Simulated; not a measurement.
**CH$_{5}$GeO (doublet): density, localisation and related maps**

```xyz
8

C    -1.0593    0.5543   -0.8124
Ge    0.5644    0.0583    0.0583
O     0.0677   -1.2228    1.1967
H    -1.1024    1.3131   -1.5852
H    -1.9948    0.0757   -0.5453
H     1.2005    1.2296    0.8420
H     1.6181   -0.5004   -0.9255
H     0.7981   -1.5647    1.7156
```

Geometry: PBE0-D4/def2-TZVP.

These are results of an electronic-structure code, UKS PBE0-D4/def2-TZVPP, not measurements.

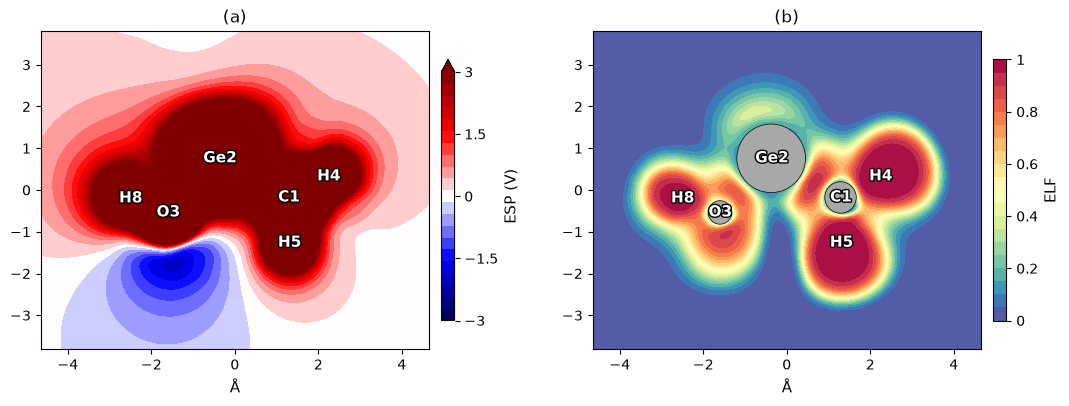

Figure 1. (a) electrostatic potential; (b) ELF on the plane of atoms Ge2, C1 and H5. Grey discs cover the atomic cores in the ELF map.

### What do the fields say about this system?

- The section cuts through C, Ge, O and H sites.
- Ge–O (1.78 Å): the ELF peaks at about 0.85 in the valence shell of O, 0.6 Å from its nucleus, and is about 0.35 at the midpoint.
- C–Ge (1.91 Å): the ELF peaks at about 0.95 in the valence shell of C, 0.7 Å from its nucleus, and is about 0.70 at the midpoint.
- O–H (0.96 Å): the ELF climbs to about 1 towards the hydrogen, as it does in any bond to H (a covalent bond by its length).
- C–H (1.08 Å): the ELF climbs to about 1 towards the hydrogen; a covalent bond by its length.
- The ELF also peaks beside O3, away from the bonds: non-bonding electrons, paired or unpaired.
- In this plane, outside the dense part of the molecule, the potential is most negative (−2.0 V) near O3.

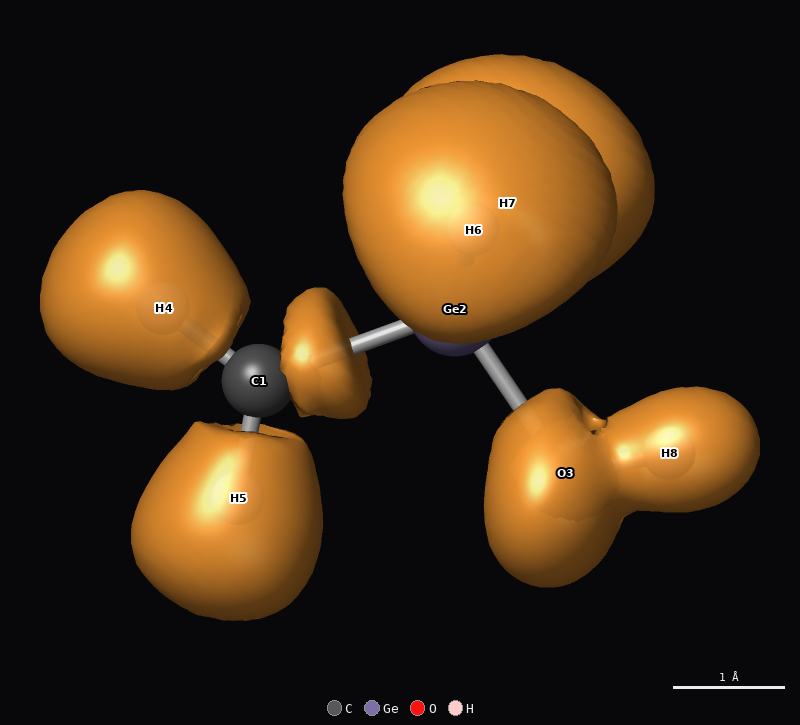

Figure 2. Isosurface of the ELF at 0.75 (orange), seen across its widest extent. Only the valence region is drawn (cores and ρ < 0.01 e/Å³ removed).

### Identify the bonds, lone pairs and shells in this picture.

At this value the surface marks out four regions around hydrogen nuclei, one lobe of the valence shell of C pointing towards Ge (polar bonds) and one joined region spread over several atoms (H, O), in which their bonds and any lone pairs are merged.

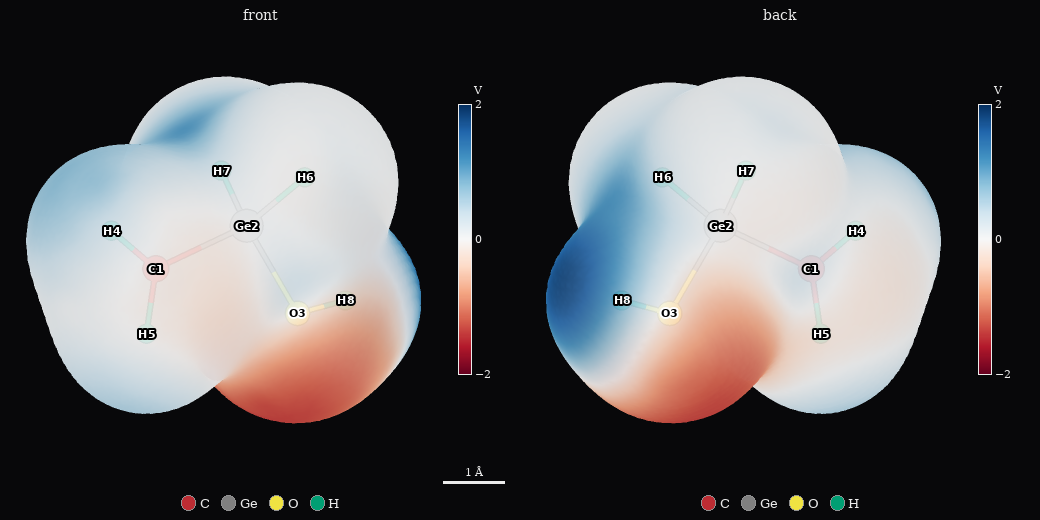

Figure 3. The molecular electrostatic potential painted on the density surface at 0.001 e/bohr³, seen from the front and from behind; the colour scale runs from red (negative) to blue (positive).

### Which sites attract a positive test charge, and which a negative one?

A positive charge is drawn to the negative regions and a negative charge to the positive ones. The most negative region (about −1.3 V) lies over O3, the most positive (about +1.8 V) over H8. O3 is a likely acceptor of a hydrogen bond.

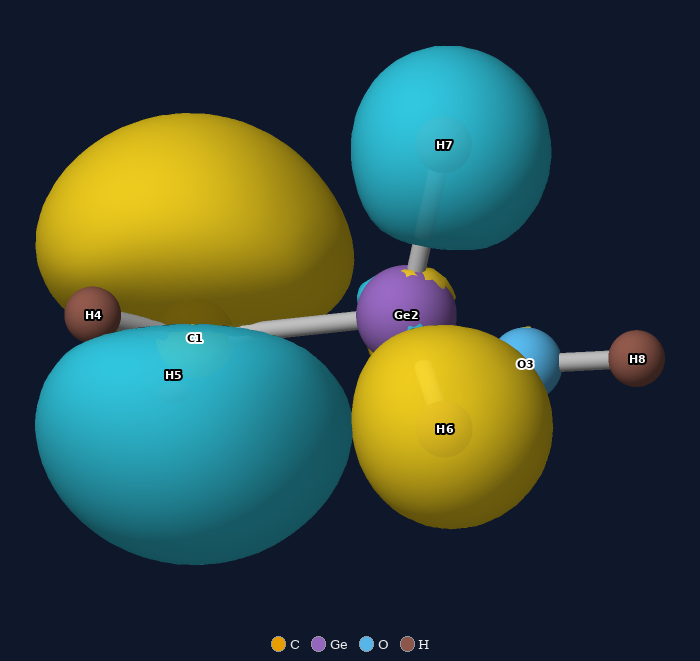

Figure 4. The HOMO (α) at ±0.08 Å⁻³ᐟ² (yellow and cyan are the two phases), seen from one side.

### What is the character of this orbital?

Its weight (Hirshfeld) is mainly on C1 (about 65 %) and Ge2 (about 15 %). Its energy is −6.97 eV.

Timing: the PBE0-D4/def2-TZVPP single point behind this (8 atoms in its input) took 2.9 s (wall time) on 4 threads of Arm Neoverse V1. Command: `dft run in.yaml --threads 4 --pin off --events-out ev --progress --plain --max-ram 10444MiB`. The host was shared, so the time is rough. The program was a development build.
